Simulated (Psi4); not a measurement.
Run report: SiH$_{2}$Cl$_{2}$ (charge −1), single-point calculation

The run: single-point calculation of SiH$_{2}$Cl$_{2}$, charge −1, multiplicity 2. Method and program: M06-2X/6-311+G**, UKS (Psi4 1.11).

The run did not end well. The geometry is that of the parent species in another charge or spin state. The geometry comes from this level: PBE0-D4/def2-TZVP.

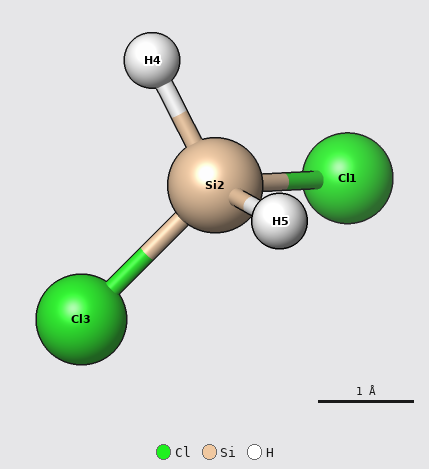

Fig. 1: The input geometry (ball-and-stick view, seen at a tilt; atoms are numbered from 1 in the order of the input).

## Outcome

```json
{"quantity": "outcome", "value": "stopped at the time limit"}
{"quantity": "hardware", "value": "1 thread of Intel Xeon @ 2.50GHz (Skylake/Cascade Lake), 12 GiB of memory available, shared host"}
{"quantity": "wall time", "value": "2.2 min"}
{"quantity": "peak memory", "value": "0.74 GiB"}
```

The run was cut off by its time limit, so the output is incomplete.

## Input file (run.py)
```python
import numpy as np
from ase.calculators.psi4 import Psi4
from ase import Atoms

a = Atoms(['Cl', 'Si', 'Cl', 'H', 'H'], positions=[
    [-1.036100, -0.393400, 1.609300],
    [0.136800, -0.071700, -0.028900],
    [-0.799200, 1.196800, -1.324000],
    [0.352000, -1.362200, -0.711200],
    [1.396500, 0.556600, 0.413400],
])
calc = Psi4(atoms=a, method='m06-2x', basis='6-311+G**', memory='1600MB', num_threads=1, charge=-1, multiplicity=2, label='psi4-calc', reference='uks')
calc.psi4.set_options({'puream': True, 'e_convergence': 1e-09, 'd_convergence': 1e-08, 'scf_type': 'pk', 'dft_radial_points': 99, 'dft_spherical_points': 590, 'maxiter': 200})
a.calc = calc

print(f'energy: {a.get_potential_energy():.6f} eV')
```

Run as:
```bash
python run.py
```

## Output
```
=> Loading Basis Set <=

    Name: 6-311+G**
    Role: ORBITAL
    Keyword: BASIS

         ---------------------------------------------------------
                                   SCF
                              UKS Reference
                        1 Threads,   1525 MiB Core
         ---------------------------------------------------------

  ==> Geometry <==

    Molecular point group: c1
    Full point group: C1

    Geometry (in Angstrom), charge = -1, multiplicity = 2:

       Center              X                  Y                   Z               Mass
    ------------   -----------------  -----------------  -----------------  -----------------
         CL          -0.449802147562    -0.646337610799     1.520558629271    34.968852682000
         SI           0.723097852438    -0.324637610799    -0.117641370729    27.976926534650
         CL          -0.212902147562     0.943862389201    -1.412741370729    34.968852682000
         H            0.938297852438    -1.615137610799    -0.799941370729     1.007825032230
         H            1.982797852438     0.303662389201     0.324658629271     1.007825032230

  Running in c1 symmetry.

  Rotational constants: A =      0.47199  B =      0.08485  C =      0.07384 [cm^-1]
  Rotational constants: A =  14149.76769  B =   2543.71561  C =   2213.57312 [MHz]
  Nuclear repulsion =  191.963420987880852

  Charge       = -1
  Multiplicity = 2
  Electrons    = 51
  Nalpha       = 26
  Nbeta        = 25

  ==> Algorithm <==

  SCF Algorithm Type is PK.
  DIIS enabled.
  MOM disabled.
  Fractional occupation disabled.
  Guess Type is SAD.
  Energy threshold   = 1.00e-09
  Density threshold  = 1.00e-08
  Integral threshold = 1.00e-12

  ==> Primary Basis <==

  Basis Set: 6-311+G**
    Blend: 6-311+G**
    Number of shells: 50
    Number of basis functions: 102
    Number of Cartesian functions: 105
    Spherical Harmonics?: true
    Max angular momentum: 2

  ==> DFT Potential <==

   => LibXC <=

    Version 7.1.2

   => Composite Functional: M06-2X <=

    Deriv               =              1
    GGA                 =           TRUE
    Meta                =           TRUE

    Exchange Hybrid     =           TRUE
    MP2 Hybrid          =          FALSE

   => Exchange Functionals <=

    1.0000   XC_HYB_MGGA_X_M06_2X

   => Exact (HF) Exchange <=

    0.5400               HF

   => Correlation Functionals <=

    1.0000   XC_MGGA_C_M06_2X

   => LibXC Density Thresholds  <==

    XC_MGGA_C_M06_2X:  1.00E-12
    XC_HYB_MGGA_X_M06_2X:  1.00E-15

   => Molecular Quadrature <=

    Radial Scheme          =       TREUTLER
    Pruning Scheme         =           NONE
    Nuclear Scheme         =       TREUTLER

    Blocking Scheme        =         OCTREE
    BS radius alpha        =              1
    Pruning alpha          =              1
    Radial Points          =             99
    Spherical Points       =            590
    Total Points           =         281763
    Total Blocks           =           2144
    Max Points             =            256
    Max Functions          =             93
    Weights Tolerance      =       1.00E-15

  ==> Integral Setup <==

  Using in-core PK algorithm.
   Calculation information:
      Number of atoms:                   5
      Number of AO shells:              50
      Number of primitives:             89
      Number of atomic orbitals:       105
      Number of basis functions:       102

      Integral cutoff                 1.00e-12
      Number of threads:                 1

  Performing in-core PK
  Using 27599262 doubles for integral storage.
  We computed 655837 shell quartets total.
  Whereas there are 813450 unique shell quartets.

  ==> DiskJK: Disk-Based J/K Matrices <==

    J tasked:                  Yes
    K tasked:                  Yes
    wK tasked:                  No
    Memory [MiB]:              825
    Schwarz Cutoff:          1E-12

  Cached 20.0% of DFT collocation blocks in 0.291 [GiB].

  Minimum eigenvalue in the overlap matrix is 2.9080567302E-03.
  Reciprocal condition number of the overlap matrix is 4.2954471192E-04.
    Using symmetric orthogonalization.

  ==> Pre-Iterations <==

  SCF Guess: Superposition of Atomic Densities via on-the-fly atomic UHF (no occupation information).

   -------------------------
    Irrep   Nso     Nmo
   -------------------------
     A        102     102
   -------------------------
    Total     102     102
   -------------------------

  ==> Iterations <==

                        Total Energy        Delta E     RMS |[F,P]|

   @UKS iter SAD: -1210.98001730516080   -1.21098e+03   0.00000e+00
   @UKS iter   1: -1211.00392556975862   -2.39083e-02   4.51452e-03 DIIS/ADIIS
   @UKS iter   2: -1211.03906327055506   -3.51377e-02   3.90873e-03 DIIS/ADIIS
   @UKS iter   3: -1211.11700556219057   -7.79423e-02   3.13427e-04 DIIS/ADIIS
   @UKS iter   4: -1211.11887237849214   -1.86682e-03   2.04787e-04 DIIS/ADIIS
   @UKS iter   5: -1211.11970020622630   -8.27828e-04   8.65480e-05 DIIS
   @UKS iter   6: -1211.12006236510865   -3.62159e-04   5.83364e-05 DIIS
   @UKS iter   7: -1211.12032544157205   -2.63076e-04   4.34912e-05 DIIS
   @UKS iter   8: -1211.12059269910287   -2.67258e-04   3.78128e-05 DIIS
   @UKS iter   9: -1211.12081410897213   -2.21410e-04   2.81066e-05 DIIS
   @UKS iter  10: -1211.12095439306404   -1.40284e-04   1.94031e-05 DIIS
   @UKS iter  11: -1211.12100095885535   -4.65658e-05   1.44873e-05 DIIS
   @UKS iter  12: -1211.12107256536865   -7.16065e-05   1.17488e-05 DIIS
   @UKS iter  13: -1211.12120008952047   -1.27524e-04   1.16498e-05 DIIS
   @UKS iter  14: -1211.12121559537172   -1.55059e-05   1.05643e-05 DIIS
   @UKS iter  15: -1211.12128384261746   -6.82472e-05   1.27674e-05 DIIS
   @UKS iter  16: -1211.12111745309676    1.66390e-04   1.28729e-05 DIIS
   @UKS iter  17: -1211.12079814249796    3.19311e-04   4.01253e-05 DIIS
   @UKS iter  18: -1211.12119744764755   -3.99305e-04   1.82824e-05 DIIS
   @UKS iter  19: -1211.12122442214263   -2.69745e-05   1.98490e-05 DIIS
   @UKS iter  20: -1211.12126215070953   -3.77286e-05   2.08068e-05 DIIS
   @UKS iter  21: -1211.12123222330297    2.99274e-05   2.03010e-05 DIIS
   @UKS iter  22: -1211.12115394579700    7.82775e-05   2.32307e-05 DIIS
   @UKS iter  23: -1211.12119989860139   -4.59528e-05   2.21523e-05 DIIS
   @UKS iter  24: -1211.12117292885864    2.69697e-05   2.25463e-05 DIIS
   @UKS iter  25: -1211.12117938331221   -6.45445e-06   2.27907e-05 DIIS
```
